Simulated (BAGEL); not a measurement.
# A BAGEL job on LiBr (SMILES [Li][Br])

Aim: a single-point energy of LiBr.

Program for the calculation: BAGEL 1.2.2.

7 further runs of the same task are left out: 1 that didn't finish, 6 set aside as unsound or not needed.

## (1) Starting point

The species is LiBr (2 atoms), meant as a singlet with charge 0. As SMILES, `[Li][Br]`. The coordinates come from a PBE0-D4/def2-TZVP relaxation.

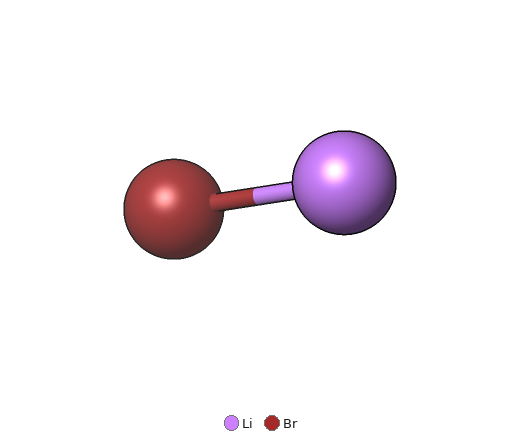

Viewed from a chosen angle; lithium purple, bromine red.

## (2) The run

Contents of job.json:

```json
{ "bagel" : [

{
  "title" : "molecule",
  "basis" : "cc-pvdz.json",
  "angstrom" : true,
  "geometry" : [
    { "atom" : "Li", "xyz" : [      -0.910300,       0.277700,      -0.476100 ] },
    { "atom" : "Br", "xyz" : [       0.939700,      -0.337900,       0.480100 ] }
  ]
},

{
  "title" : "hf"
},

{
  "title" : "casscf",
  "nstate" : 2,
  "nact" : 2,
  "nclosed" : 18,
  "active" : [17, 20],
  "maxiter" : 200,
  "natocc" : true
},

{
  "title" : "print",
  "file" : "orbitals.molden",
  "orbitals" : true
}

]}
```

Started as:

```console
$ BAGEL_NUM_THREADS=1 BAGEL job.json > job.out
```

Output:

```text
* using 1 threads per process

  ===============================================================
  ===============================================================

  *** Geometry ***

  { "atom" : "Li", "xyz" : [     -1.720218,      0.524777,     -0.899699 ] },
  { "atom" : "Br", "xyz" : [      1.775776,     -0.638538,      0.907258 ] },

  Number of basis functions:       41
  Number of electrons      :       38

    * METHOD: MOLECULE                             0.00

  ERROR: EXCEPTION RAISED:  It seems that DF basis was not specified in molecule block
```

It took 1.1 s on 1 thread of Intel Xeon Platinum 8488C (Sapphire Rapids), shared host; peak memory 0.14 GiB.

## (3) What went wrong

The input was rejected.

The log says `ERROR: EXCEPTION RAISED:  It seems that DF basis was not specified in molecule block`. The fault: no fitting set is given.
